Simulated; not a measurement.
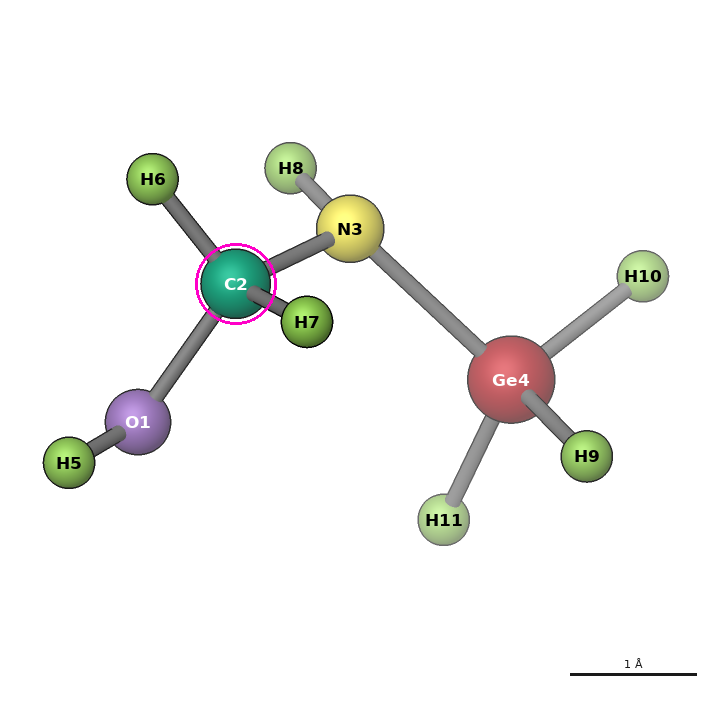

Orthographic view. Atoms fade into the background with distance from the viewer. The geometry was computed by an optimisation with PBE0-D4/def2-TZVP. No frequency run is at hand to confirm it as a minimum.

**Which atoms are bonded to the circled atom?**

The circled atom is C2; it is bonded to O1, N3, H6, H7.

**Of Ge4 and H9, which is nearer the viewer?**

H9; the bond to Ge4 points away from the viewer, so it looks shorter than its 1.54 Å.

**Which two atoms are farthest apart in space?**

H5 and H10, 5.46 Å.

**Which atom is nearest the viewer?**

H7, 1.7 Å in front of the mean position.

Timing: the PBE0-D4/def2-TZVP relaxation behind this (11 atoms in its input) took 39 s of wall time on 4 threads of Arm Neoverse V1. The host was shared with other jobs. The program was a development build.
